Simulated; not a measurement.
C$_{3}$H$_{10}$OSi: molecular dynamics (part 1 of 5)

- system: C$_{3}$H$_{10}$OSi
- method: RKS PBE/6-31G

It belongs to a series of runs on one base structure; here: dynamics from the start. Figures and captions count atoms from 1; the log counts them from 0 in places.

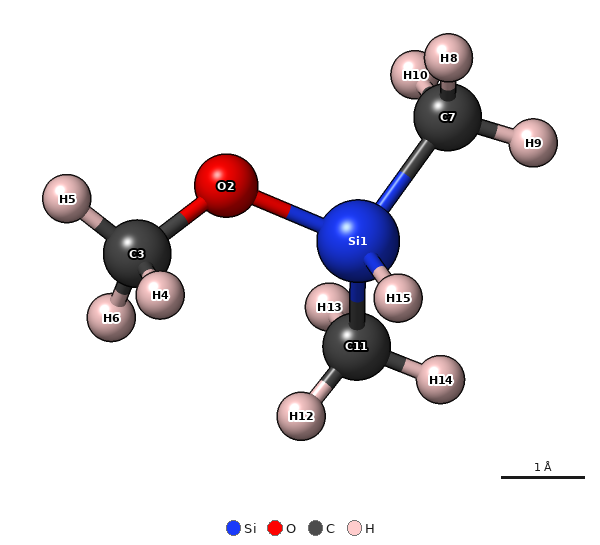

Figure 1. The starting structure (ball-and-stick view, seen at a tilt; atoms are numbered from 1 in the order of the input).

### Input
```yaml
crystal:
  periodic: [false, false, false]
  atoms:
    - { symbol: Si, position_ang: [0.001312, 0.004008, -0.068545] }
    - { symbol: O, position_ang: [0.044269, -0.234648, 1.676718] }
    - { symbol: C, position_ang: [-1.174227, -0.460169, 2.4384] }
    - { symbol: H, position_ang: [-1.750389, -1.324833, 2.051978] }
    - { symbol: H, position_ang: [-0.87252, -0.672612, 3.475423] }
    - { symbol: H, position_ang: [-1.833789, 0.430202, 2.438565] }
    - { symbol: C, position_ang: [1.828298, 0.011495, -0.600914] }
    - { symbol: H, position_ang: [2.314452, -0.938655, -0.328495] }
    - { symbol: H, position_ang: [1.915103, 0.152352, -1.691783] }
    - { symbol: H, position_ang: [2.365157, 0.831986, -0.096898] }
    - { symbol: C, position_ang: [-0.87748, 1.636822, -0.548893] }
    - { symbol: H, position_ang: [-1.920705, 1.663325, -0.192241] }
    - { symbol: H, position_ang: [-0.342763, 2.501453, -0.121367] }
    - { symbol: H, position_ang: [-0.890193, 1.743699, -1.64794] }
    - { symbol: H, position_ang: [-0.754325, -1.168524, -0.696708] }
basis:
  gaussian: { orbitals: "6-31G" }
hamiltonian:
  xc: pbe
md:
  timestep: 0.5
  n_steps: 166
  ensemble: nve
  temperature: 300.0
  initial_velocities: maxwell_boltzmann
  seed: 426257
  masses: [{ species: H, mass: 10.0 }]
```

Machine: 1 thread of Arm Neoverse V1, 24 GiB of memory available, shared host.

Launched with:
```bash
dft run input.yaml --threads 1 --pin off --max-ram 2048MiB --backend cpu --events-out ev --progress --plain --runs-dir out
```

### The program's output
```
Engine: dft, aarch64-unknown-linux-gnu
Functional definition: PBE
  parameter kappa = 0.804
  parameter beta = 0.06672455060314922
  exchange = pbe_x(kappa = kappa, mu = beta*pi^2/3)
  correlation = pbe_c(beta = beta)
996 factors; integrals over basis functions are off by at most 1.7e-4 eV
mean field evaluation 1: about -13171.8299 eV, gradient 7.9e1 eV
mean field evaluation 2: about -13142.3863 eV, gradient 1.3e2 eV
mean field evaluation 4: about -13186.0810 eV, gradient 6.7e0 eV
mean field evaluation 8: about -13186.1731 eV, gradient 1.7e-1 eV
mean field evaluation 16: about -13186.1732 eV, gradient 1.6e-5 eV
mean field -13186.17318247 eV, -484.5829265467 hartree, gradient 1.6e-5 eV, S^2 0.000000; 0 other end points of the search recorded, 0 dependent functions left out
the calculation of the forces begins
reference -13186.17321206 eV, -484.5829276339 hartree; 25, 25 occupied and 44, 44 virtual orbitals, 996 factors
md step     0: t =     0.00 fs  T =   300.0 K  F+E_penalty+E_count = -13186.17318247 eV  E_kin = 0.504114 eV  conserved = -13185.66906848 eV  (25 SCF iters)
these checks for a lower state are left out or cut short: starts, cluster_reference, orbital_swaps, neighbouring_geometries, increment
996 factors; integrals over basis functions are off by at most 1.7e-4 eV
mean field -13186.17007959 eV, -484.5828125179 hartree, gradient 2.5e-5 eV, S^2 0.000000; 0 other end points of the search recorded, 0 dependent functions left out
the calculation of the forces begins
reference -13186.17010919 eV, -484.5828136054 hartree; 25, 25 occupied and 44, 44 virtual orbitals, 996 factors
md step     1: t =     0.50 fs  T =   298.2 K  F+E_penalty+E_count = -13186.17007959 eV  E_kin = 0.501025 eV  conserved = -13185.66905415 eV  (22 SCF iters)
[... from here on the SCF iterations and repeated set-up lines of each step are left out, up to the last step ...]
md step     2: t =     1.00 fs  T =   292.8 K  F+E_penalty+E_count = -13186.16095953 eV  E_kin = 0.491940 eV  conserved = -13185.66901976 eV  (22 SCF iters)
md step     3: t =     1.50 fs  T =   284.1 K  F+E_penalty+E_count = -13186.14635719 eV  E_kin = 0.477389 eV  conserved = -13185.66896774 eV  (22 SCF iters)
md step     4: t =     2.00 fs  T =   272.7 K  F+E_penalty+E_count = -13186.12709047 eV  E_kin = 0.458189 eV  conserved = -13185.66890143 eV  (22 SCF iters)
md step     5: t =     2.50 fs  T =   259.1 K  F+E_penalty+E_count = -13186.10420731 eV  E_kin = 0.435382 eV  conserved = -13185.66882494 eV  (22 SCF iters)
md step     6: t =     3.00 fs  T =   244.1 K  F+E_penalty+E_count = -13186.07892061 eV  E_kin = 0.410178 eV  conserved = -13185.66874280 eV  (22 SCF iters)
md step     7: t =     3.50 fs  T =   228.4 K  F+E_penalty+E_count = -13186.05253481 eV  E_kin = 0.383875 eV  conserved = -13185.66865995 eV  (22 SCF iters)
md step     8: t =     4.00 fs  T =   212.9 K  F+E_penalty+E_count = -13186.02636700 eV  E_kin = 0.357786 eV  conserved = -13185.66858135 eV  (22 SCF iters)
md step     9: t =     4.50 fs  T =   198.3 K  F+E_penalty+E_count = -13186.00166753 eV  E_kin = 0.333156 eV  conserved = -13185.66851170 eV  (22 SCF iters)
md step    10: t =     5.00 fs  T =   185.1 K  F+E_penalty+E_count = -13185.97954504 eV  E_kin = 0.311090 eV  conserved = -13185.66845506 eV  (22 SCF iters)
md step    11: t =     5.50 fs  T =   174.1 K  F+E_penalty+E_count = -13185.96090144 eV  E_kin = 0.292487 eV  conserved = -13185.66841458 eV  (21 SCF iters)
md step    12: t =     6.00 fs  T =   165.4 K  F+E_penalty+E_count = -13185.94638162 eV  E_kin = 0.277989 eV  conserved = -13185.66839230 eV  (21 SCF iters)
md step    13: t =     6.50 fs  T =   159.5 K  F+E_penalty+E_count = -13185.93634175 eV  E_kin = 0.267953 eV  conserved = -13185.66838878 eV  (21 SCF iters)
md step    14: t =     7.00 fs  T =   156.2 K  F+E_penalty+E_count = -13185.93083910 eV  E_kin = 0.262436 eV  conserved = -13185.66840334 eV  (21 SCF iters)
md step    15: t =     7.50 fs  T =   155.4 K  F+E_penalty+E_count = -13185.92964268 eV  E_kin = 0.261209 eV  conserved = -13185.66843402 eV  (21 SCF iters)
md step    16: t =     8.00 fs  T =   157.0 K  F+E_penalty+E_count = -13185.93226360 eV  E_kin = 0.263786 eV  conserved = -13185.66847800 eV  (21 SCF iters)
md step    17: t =     8.50 fs  T =   160.4 K  F+E_penalty+E_count = -13185.93800056 eV  E_kin = 0.269469 eV  conserved = -13185.66853161 eV  (22 SCF iters)
md step    18: t =     9.00 fs  T =   165.1 K  F+E_penalty+E_count = -13185.94599657 eV  E_kin = 0.277406 eV  conserved = -13185.66859091 eV  (22 SCF iters)
md step    19: t =     9.50 fs  T =   170.6 K  F+E_penalty+E_count = -13185.95530100 eV  E_kin = 0.286649 eV  conserved = -13185.66865208 eV  (22 SCF iters)
md step    20: t =    10.00 fs  T =   176.3 K  F+E_penalty+E_count = -13185.96493180 eV  E_kin = 0.296220 eV  conserved = -13185.66871146 eV  (21 SCF iters)
md step    21: t =    10.50 fs  T =   181.6 K  F+E_penalty+E_count = -13185.97393449 eV  E_kin = 0.305169 eV  conserved = -13185.66876589 eV  (21 SCF iters)
md step    22: t =    11.00 fs  T =   186.0 K  F+E_penalty+E_count = -13185.98143459 eV  E_kin = 0.312622 eV  conserved = -13185.66881261 eV  (26 SCF iters)
md step    23: t =    11.50 fs  T =   189.1 K  F+E_penalty+E_count = -13185.98668258 eV  E_kin = 0.317833 eV  conserved = -13185.66884938 eV  (22 SCF iters)
md step    24: t =    12.00 fs  T =   190.6 K  F+E_penalty+E_count = -13185.98909053 eV  E_kin = 0.320216 eV  conserved = -13185.66887456 eV  (22 SCF iters)
md step    25: t =    12.50 fs  T =   190.1 K  F+E_penalty+E_count = -13185.98826042 eV  E_kin = 0.319374 eV  conserved = -13185.66888666 eV  (22 SCF iters)
md step    26: t =    13.00 fs  T =   187.5 K  F+E_penalty+E_count = -13185.98400589 eV  E_kin = 0.315121 eV  conserved = -13185.66888517 eV  (22 SCF iters)
md step    27: t =    13.50 fs  T =   183.0 K  F+E_penalty+E_count = -13185.97636454 eV  E_kin = 0.307495 eV  conserved = -13185.66886947 eV  (22 SCF iters)
md step    28: t =    14.00 fs  T =   176.6 K  F+E_penalty+E_count = -13185.96560406 eV  E_kin = 0.296764 eV  conserved = -13185.66883982 eV  (22 SCF iters)
md step    29: t =    14.50 fs  T =   168.7 K  F+E_penalty+E_count = -13185.95221751 eV  E_kin = 0.283420 eV  conserved = -13185.66879705 eV  (22 SCF iters)
md step    30: t =    15.00 fs  T =   159.6 K  F+E_penalty+E_count = -13185.93690780 eV  E_kin = 0.268165 eV  conserved = -13185.66874295 eV  (22 SCF iters)
md step    31: t =    15.50 fs  T =   149.9 K  F+E_penalty+E_count = -13185.92055850 eV  E_kin = 0.251878 eV  conserved = -13185.66868030 eV  (22 SCF iters)
md step    32: t =    16.00 fs  T =   140.2 K  F+E_penalty+E_count = -13185.90418914 eV  E_kin = 0.235577 eV  conserved = -13185.66861241 eV  (22 SCF iters)
md step    33: t =    16.50 fs  T =   131.1 K  F+E_penalty+E_count = -13185.88889673 eV  E_kin = 0.220353 eV  conserved = -13185.66854390 eV  (22 SCF iters)
md step    34: t =    17.00 fs  T =   123.4 K  F+E_penalty+E_count = -13185.87578294 eV  E_kin = 0.207303 eV  conserved = -13185.66848023 eV  (22 SCF iters)
md step    35: t =    17.50 fs  T =   117.5 K  F+E_penalty+E_count = -13185.86587129 eV  E_kin = 0.197445 eV  conserved = -13185.66842621 eV  (22 SCF iters)
md step    36: t =    18.00 fs  T =   114.0 K  F+E_penalty+E_count = -13185.86002504 eV  E_kin = 0.191638 eV  conserved = -13185.66838700 eV  (21 SCF iters)
md step    37: t =    18.50 fs  T =   113.4 K  F+E_penalty+E_count = -13185.85886903 eV  E_kin = 0.190503 eV  conserved = -13185.66836652 eV  (21 SCF iters)
md step    38: t =    19.00 fs  T =   115.7 K  F+E_penalty+E_count = -13185.86272870 eV  E_kin = 0.194361 eV  conserved = -13185.66836729 eV  (22 SCF iters)
md step    39: t =    19.50 fs  T =   120.9 K  F+E_penalty+E_count = -13185.87159221 eV  E_kin = 0.203203 eV  conserved = -13185.66838964 eV  (22 SCF iters)
md step    40: t =    20.00 fs  T =   128.9 K  F+E_penalty+E_count = -13185.88510297 eV  E_kin = 0.216671 eV  conserved = -13185.66843226 eV  (22 SCF iters)
md step    41: t =    20.50 fs  T =   139.3 K  F+E_penalty+E_count = -13185.90258194 eV  E_kin = 0.234090 eV  conserved = -13185.66849185 eV  (22 SCF iters)
md step    42: t =    21.00 fs  T =   151.5 K  F+E_penalty+E_count = -13185.92307914 eV  E_kin = 0.254515 eV  conserved = -13185.66856377 eV  (22 SCF iters)
md step    43: t =    21.50 fs  T =   164.7 K  F+E_penalty+E_count = -13185.94544714 eV  E_kin = 0.276805 eV  conserved = -13185.66864241 eV  (22 SCF iters)
md step    44: t =    22.00 fs  T =   178.4 K  F+E_penalty+E_count = -13185.96842888 eV  E_kin = 0.299707 eV  conserved = -13185.66872194 eV  (22 SCF iters)
md step    45: t =    22.50 fs  T =   191.6 K  F+E_penalty+E_count = -13185.99074992 eV  E_kin = 0.321953 eV  conserved = -13185.66879670 eV  (22 SCF iters)
md step    46: t =    23.00 fs  T =   203.7 K  F+E_penalty+E_count = -13186.01120779 eV  E_kin = 0.342346 eV  conserved = -13185.66886206 eV  (27 SCF iters)
md step    47: t =    23.50 fs  T =   214.1 K  F+E_penalty+E_count = -13186.02874935 eV  E_kin = 0.359836 eV  conserved = -13185.66891381 eV  (23 SCF iters)
md step    48: t =    24.00 fs  T =   222.3 K  F+E_penalty+E_count = -13186.04253473 eV  E_kin = 0.373586 eV  conserved = -13185.66894916 eV  (23 SCF iters)
md step    49: t =    24.50 fs  T =   227.9 K  F+E_penalty+E_count = -13186.05198277 eV  E_kin = 0.383016 eV  conserved = -13185.66896686 eV  (23 SCF iters)
md step    50: t =    25.00 fs  T =   230.8 K  F+E_penalty+E_count = -13186.05679632 eV  E_kin = 0.387830 eV  conserved = -13185.66896616 eV  (23 SCF iters)
md step    51: t =    25.50 fs  T =   230.9 K  F+E_penalty+E_count = -13186.05697110 eV  E_kin = 0.388023 eV  conserved = -13185.66894782 eV  (23 SCF iters)
md step    52: t =    26.00 fs  T =   228.4 K  F+E_penalty+E_count = -13186.05278494 eV  E_kin = 0.383872 eV  conserved = -13185.66891336 eV  (23 SCF iters)
md step    53: t =    26.50 fs  T =   223.7 K  F+E_penalty+E_count = -13186.04477221 eV  E_kin = 0.375906 eV  conserved = -13185.66886584 eV  (23 SCF iters)
md step    54: t =    27.00 fs  T =   217.1 K  F+E_penalty+E_count = -13186.03368104 eV  E_kin = 0.364873 eV  conserved = -13185.66880817 eV  (22 SCF iters)
md step    55: t =    27.50 fs  T =   209.3 K  F+E_penalty+E_count = -13186.02042137 eV  E_kin = 0.351677 eV  conserved = -13185.66874450 eV  (22 SCF iters)
md step    56: t =    28.00 fs  T =   200.7 K  F+E_penalty+E_count = -13186.00600092 eV  E_kin = 0.337322 eV  conserved = -13185.66867911 eV  (22 SCF iters)
md step    57: t =    28.50 fs  T =   192.1 K  F+E_penalty+E_count = -13185.99145666 eV  E_kin = 0.322840 eV  conserved = -13185.66861630 eV  (21 SCF iters)
md step    58: t =    29.00 fs  T =   184.0 K  F+E_penalty+E_count = -13185.97778488 eV  E_kin = 0.309224 eV  conserved = -13185.66856043 eV  (22 SCF iters)
md step    59: t =    29.50 fs  T =   177.0 K  F+E_penalty+E_count = -13185.96587413 eV  E_kin = 0.297359 eV  conserved = -13185.66851498 eV  (22 SCF iters)
md step    60: t =    30.00 fs  T =   171.4 K  F+E_penalty+E_count = -13185.95644780 eV  E_kin = 0.287965 eV  conserved = -13185.66848282 eV  (22 SCF iters)
md step    61: t =    30.50 fs  T =   167.6 K  F+E_penalty+E_count = -13185.95001902 eV  E_kin = 0.281553 eV  conserved = -13185.66846570 eV  (22 SCF iters)
md step    62: t =    31.00 fs  T =   165.7 K  F+E_penalty+E_count = -13185.94686237 eV  E_kin = 0.278398 eV  conserved = -13185.66846422 eV  (22 SCF iters)
md step    63: t =    31.50 fs  T =   165.8 K  F+E_penalty+E_count = -13185.94700387 eV  E_kin = 0.278526 eV  conserved = -13185.66847787 eV  (22 SCF iters)
md step    64: t =    32.00 fs  T =   167.7 K  F+E_penalty+E_count = -13185.95022900 eV  E_kin = 0.281724 eV  conserved = -13185.66850496 eV  (22 SCF iters)
md step    65: t =    32.50 fs  T =   171.1 K  F+E_penalty+E_count = -13185.95610781 eV  E_kin = 0.287565 eV  conserved = -13185.66854310 eV  (22 SCF iters)
md step    66: t =    33.00 fs  T =   175.8 K  F+E_penalty+E_count = -13185.96403305 eV  E_kin = 0.295443 eV  conserved = -13185.66858957 eV  (22 SCF iters)
md step    67: t =    33.50 fs  T =   181.3 K  F+E_penalty+E_count = -13185.97326664 eV  E_kin = 0.304626 eV  conserved = -13185.66864062 eV  (22 SCF iters)
md step    68: t =    34.00 fs  T =   187.0 K  F+E_penalty+E_count = -13185.98299316 eV  E_kin = 0.314300 eV  conserved = -13185.66869314 eV  (22 SCF iters)
md step    69: t =    34.50 fs  T =   192.6 K  F+E_penalty+E_count = -13185.99237205 eV  E_kin = 0.323628 eV  conserved = -13185.66874402 eV  (22 SCF iters)
md step    70: t =    35.00 fs  T =   197.5 K  F+E_penalty+E_count = -13186.00058829 eV  E_kin = 0.331798 eV  conserved = -13185.66879053 eV  (22 SCF iters)
md step    71: t =    35.50 fs  T =   201.2 K  F+E_penalty+E_count = -13186.00689758 eV  E_kin = 0.338068 eV  conserved = -13185.66882995 eV  (27 SCF iters)
md step    72: t =    36.00 fs  T =   203.4 K  F+E_penalty+E_count = -13186.01066706 eV  E_kin = 0.341806 eV  conserved = -13185.66886074 eV  (21 SCF iters)
md step    73: t =    36.50 fs  T =   203.8 K  F+E_penalty+E_count = -13186.01140688 eV  E_kin = 0.342526 eV  conserved = -13185.66888116 eV  (21 SCF iters)
md step    74: t =    37.00 fs  T =   202.3 K  F+E_penalty+E_count = -13186.00879704 eV  E_kin = 0.339907 eV  conserved = -13185.66888981 eV  (22 SCF iters)
md step    75: t =    37.50 fs  T =   198.7 K  F+E_penalty+E_count = -13186.00270754 eV  E_kin = 0.333821 eV  conserved = -13185.66888611 eV  (22 SCF iters)
md step    76: t =    38.00 fs  T =   193.0 K  F+E_penalty+E_count = -13185.99321043 eV  E_kin = 0.324341 eV  conserved = -13185.66886959 eV  (21 SCF iters)
md step    77: t =    38.50 fs  T =   185.5 K  F+E_penalty+E_count = -13185.98058531 eV  E_kin = 0.311745 eV  conserved = -13185.66884033 eV  (21 SCF iters)
md step    78: t =    39.00 fs  T =   176.5 K  F+E_penalty+E_count = -13185.96531566 eV  E_kin = 0.296517 eV  conserved = -13185.66879915 eV  (21 SCF iters)
md step    79: t =    39.50 fs  T =   166.2 K  F+E_penalty+E_count = -13185.94807451 eV  E_kin = 0.279326 eV  conserved = -13185.66874818 eV  (21 SCF iters)
md step    80: t =    40.00 fs  T =   155.3 K  F+E_penalty+E_count = -13185.92969549 eV  E_kin = 0.261006 eV  conserved = -13185.66868904 eV  (21 SCF iters)
md step    81: t =    40.50 fs  T =   144.3 K  F+E_penalty+E_count = -13185.91113460 eV  E_kin = 0.242509 eV  conserved = -13185.66862561 eV  (22 SCF iters)
md step    82: t =    41.00 fs  T =   133.8 K  F+E_penalty+E_count = -13185.89341359 eV  E_kin = 0.224852 eV  conserved = -13185.66856179 eV  (22 SCF iters)
md step    83: t =    41.50 fs  T =   124.4 K  F+E_penalty+E_count = -13185.87755486 eV  E_kin = 0.209052 eV  conserved = -13185.66850239 eV  (22 SCF iters)
md step    84: t =    42.00 fs  T =   116.7 K  F+E_penalty+E_count = -13185.86450710 eV  E_kin = 0.196055 eV  conserved = -13185.66845211 eV  (22 SCF iters)
md step    85: t =    42.50 fs  T =   111.1 K  F+E_penalty+E_count = -13185.85507071 eV  E_kin = 0.186655 eV  conserved = -13185.66841534 eV  (21 SCF iters)
md step    86: t =    43.00 fs  T =   108.0 K  F+E_penalty+E_count = -13185.84982919 eV  E_kin = 0.181434 eV  conserved = -13185.66839552 eV  (21 SCF iters)
md step    87: t =    43.50 fs  T =   107.5 K  F+E_penalty+E_count = -13185.84909534 eV  E_kin = 0.180701 eV  conserved = -13185.66839475 eV  (21 SCF iters)
md step    88: t =    44.00 fs  T =   109.8 K  F+E_penalty+E_count = -13185.85287883 eV  E_kin = 0.184465 eV  conserved = -13185.66841335 eV  (21 SCF iters)
md step    89: t =    44.50 fs  T =   114.5 K  F+E_penalty+E_count = -13185.86088035 eV  E_kin = 0.192430 eV  conserved = -13185.66845023 eV  (21 SCF iters)
md step    90: t =    45.00 fs  T =   121.4 K  F+E_penalty+E_count = -13185.87251176 eV  E_kin = 0.204010 eV  conserved = -13185.66850225 eV  (22 SCF iters)
md step    91: t =    45.50 fs  T =   130.0 K  F+E_penalty+E_count = -13185.88694281 eV  E_kin = 0.218377 eV  conserved = -13185.66856535 eV  (22 SCF iters)
md step    92: t =    46.00 fs  T =   139.6 K  F+E_penalty+E_count = -13185.90316586 eV  E_kin = 0.234531 eV  conserved = -13185.66863460 eV  (22 SCF iters)
md step    93: t =    46.50 fs  T =   149.6 K  F+E_penalty+E_count = -13185.92007358 eV  E_kin = 0.251369 eV  conserved = -13185.66870495 eV  (21 SCF iters)
md step    94: t =    47.00 fs  T =   159.4 K  F+E_penalty+E_count = -13185.93654003 eV  E_kin = 0.267769 eV  conserved = -13185.66877137 eV  (21 SCF iters)
md step    95: t =    47.50 fs  T =   168.2 K  F+E_penalty+E_count = -13185.95149951 eV  E_kin = 0.282670 eV  conserved = -13185.66882967 eV  (21 SCF iters)
md step    96: t =    48.00 fs  T =   175.6 K  F+E_penalty+E_count = -13185.96401549 eV  E_kin = 0.295139 eV  conserved = -13185.66887622 eV  (21 SCF iters)
md step    97: t =    48.50 fs  T =   181.2 K  F+E_penalty+E_count = -13185.97333805 eV  E_kin = 0.304429 eV  conserved = -13185.66890863 eV  (27 SCF iters)
md step    98: t =    49.00 fs  T =   184.5 K  F+E_penalty+E_count = -13185.97894527 eV  E_kin = 0.310020 eV  conserved = -13185.66892509 eV  (22 SCF iters)
md step    99: t =    49.50 fs  T =   185.5 K  F+E_penalty+E_count = -13185.98057077 eV  E_kin = 0.311646 eV  conserved = -13185.66892498 eV  (22 SCF iters)
md step   100: t =    50.00 fs  T =   184.1 K  F+E_penalty+E_count = -13185.97821523 eV  E_kin = 0.309307 eV  conserved = -13185.66890854 eV  (22 SCF iters)
md step   101: t =    50.50 fs  T =   180.5 K  F+E_penalty+E_count = -13185.97214345 eV  E_kin = 0.303267 eV  conserved = -13185.66887664 eV  (22 SCF iters)
md step   102: t =    51.00 fs  T =   175.0 K  F+E_penalty+E_count = -13185.96286825 eV  E_kin = 0.294037 eV  conserved = -13185.66883126 eV  (22 SCF iters)
md step   103: t =    51.50 fs  T =   168.0 K  F+E_penalty+E_count = -13185.95112001 eV  E_kin = 0.282345 eV  conserved = -13185.66877492 eV  (21 SCF iters)
md step   104: t =    52.00 fs  T =   160.1 K  F+E_penalty+E_count = -13185.93780428 eV  E_kin = 0.269093 eV  conserved = -13185.66871093 eV  (22 SCF iters)
```

The PBE/6-31G dynamics run behind this (15 atoms in its input) needed 11 min (wall time) on one thread of Arm Neoverse V1. The machine was shared, and the program was a development build.
